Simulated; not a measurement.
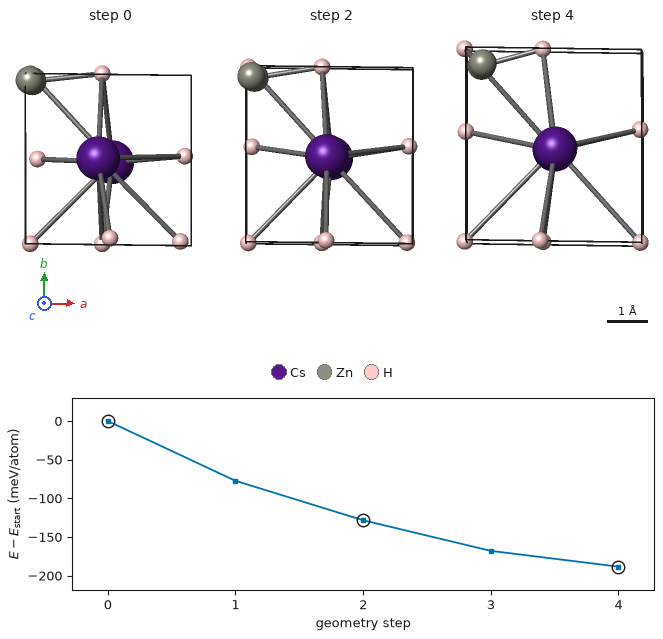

Frames of a relaxation of a crystal of CsZnH3 (a generated structure, set up in P1) (coarse preliminary run), marked on the history of the run. The picture is a ball-and-stick view of the cell of the calculation, reduced to other axes, seen along the c axis. Lengths and directions refer to the drawn axes.

Level of theory: DFT PBE, scalar-relativistic, plane waves, PAW. Settings: plane-wave cutoff 420 eV; k-point mesh 6 × 6 × 4; occupations gaussian; smearing width 0.2 eV; no spin polarisation; cell and atoms relaxed; force threshold 0.025 eV/Å; at most 60 steps.

What happens along the run?

Answer. The run was cut off at its time limit before the relaxation converged, so the last structure is only a point on the way. After 4 geometry steps the energy has fallen by 188 meV per atom. Largest force component: 1.8 eV/Å at the start, 1.2 eV/Å at the end. Pressure: 1.29 GPa at the start and 2.00 GPa at the end. The largest move relative to the cell is that of an H atom, 0.55 Å roughly along [−1 1 0]. By element the largest moves are H 0.55 Å, Cs 0.41 Å, Zn 0.39 Å. The volume changes by +14.3 %, with a 4.177 → 4.428 Å (+6.0 %), b 4.293 → 4.857 Å (+13.2 %), c 8.129 → 7.745 Å (−4.7 %), α 90.5° → 89.0°, β 90.1° → 90.6°, γ 90.7° → 90.9°. Some distances before and after: Cs–H 2.388 → 3.051 Å, H–Zn 2.054 → 1.507 Å, H–Zn 2.190 → 1.689 Å, Cs–Zn 3.906 → 3.436 Å. Bond angles that change, for instance: Cs–H–Cs 99.8° → 79.7°, Cs–H–Zn 96.3° → 115.8°, Cs–H–Zn 92.9° → 112.3°. The space group stays P1 (No. 1). From step 0 to 2: an H atom moves most (0.30 Å), volume +2.3 %, energy −128 meV per atom. From step 2 to 4: a Zn atom moves most (0.31 Å), volume +11.7 %, energy −60.0 meV per atom.

```
step  E − E(0), meV/atom  largest force component, eV/Å  pressure, GPa  volume, Å³/atom
   0                0.00                         1.8305           1.29           14.576
   1              -77.26                         0.6840           0.00           14.704
   2             -128.24                         0.3633           0.66           14.911
   3             -167.83                         0.3836           1.25           15.670
   4             -188.25                         1.2153           2.00           16.654
```

Cost: the PBE cell relaxation behind this (10 atoms in its input) was stopped at its time limit after 9.7 min of wall time on one thread of Arm Neoverse N1, with a peak memory of 0.6 GiB. The command was `dft run input.yaml --threads 1 --pin off --max-ram 2560MiB --backend cpu --events-out ev --progress --plain --runs-dir out`. The host was shared, so the time is rough. The program was a development build.
